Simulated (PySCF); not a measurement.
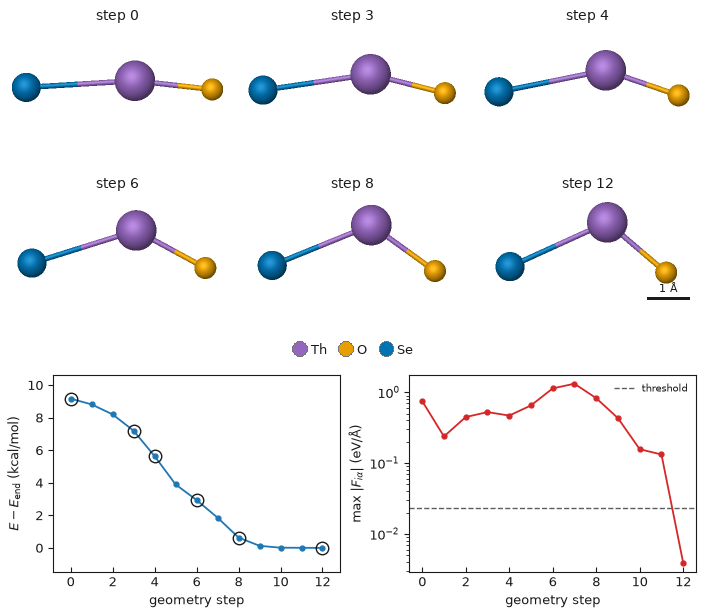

Frames of a relaxation of ThSeO, marked on the history of the run. Style: ball-and-stick. Shown face on.

The start is a saddle point found before, displaced along its imaginary mode.

The calculation used PySCF 2.14.0, RKS PBE, Th Stuttgart RSC 1997 with ECP60, O def2-SVP, Se def2-SVP; non-relativistic Hamiltonian with scalar-relativistic core potentials; density fitting.

Input file:
```
mol = gto.M(atom='''
Th    -0.02941    -0.00008     0.55308
O      0.25000     0.00066     2.42063
Se     0.03535     0.00009    -2.09035''',
    basis={'Th': 'Stuttgart RSC 1997', 'O': 'def2-SVP', 'Se': 'def2-SVP'},
    ecp={'Th': 'Stuttgart RSC 1997'},
    charge=0, spin=0)
mf = dft.RKS(mol, xc='PBE')
mf.grids.atom_grid = (50, 194)  # f atoms: at least (60, 302), unpruned
mf = mf.density_fit()  # Th AutoAux, O def2-universal-JKFIT, Se def2-universal-JKFIT
mf.conv_tol = 1e-08; mf.max_cycle = 55
mf.kernel(dm0)
# quasi-Newton relaxation in Cartesian coordinates to a largest gradient under 0.00045 Eh/bohr, steps kept in the point group
```

Command:
```bash
OMP_NUM_THREADS=4 python run.py
```

Q: What happens along the run?

A: The energy falls by 9.17 kcal/mol in 12 geometry steps. The largest force component goes from 0.75 to 0.0039 eV/Å. Th1 moves most after the best rigid fit: 0.64 Å. Largest moves by element: Th 0.64 Å, O 0.54 Å, Se 0.43 Å. Near-neighbour distances that change, for instance: Th1–Se3 2.644 → 2.599 Å, Th1–O2 1.888 → 1.871 Å. Bond angles that change, for instance: O2–Th1–Se3 170.1° → 115.2°. The run took 50 s on 4 threads of Arm Neoverse V2, with other jobs on the host, peak memory 0.93 GiB. From step 0 to 3: Th1 moves most (0.16 Å), energy −1.97 kcal/mol. From step 3 to 4: Th1 moves most (0.10 Å), energy −1.56 kcal/mol. From step 4 to 6: Th1 moves most (0.19 Å), energy −2.70 kcal/mol. From step 6 to 8: O2 moves most (0.15 Å), energy −2.30 kcal/mol. From step 8 to 12: O2 moves most (0.10 Å), energy −0.64 kcal/mol.

| step | E − E(0), kcal/mol | largest force component, eV/Å |
| --- | --- | --- |
| 0 | 0.00 | 0.7503 |
| 1 | -0.36 | 0.2377 |
| 2 | -0.97 | 0.4466 |
| 3 | -1.97 | 0.5248 |
| 4 | -3.53 | 0.4687 |
| 5 | -5.27 | 0.6514 |
| 6 | -6.23 | 1.1331 |
| 7 | -7.31 | 1.3208 |
| 8 | -8.53 | 0.8252 |
| 9 | -9.04 | 0.4313 |
| 10 | -9.16 | 0.1570 |
| 11 | -9.16 | 0.1323 |
| 12 | -9.17 | 0.0039 |
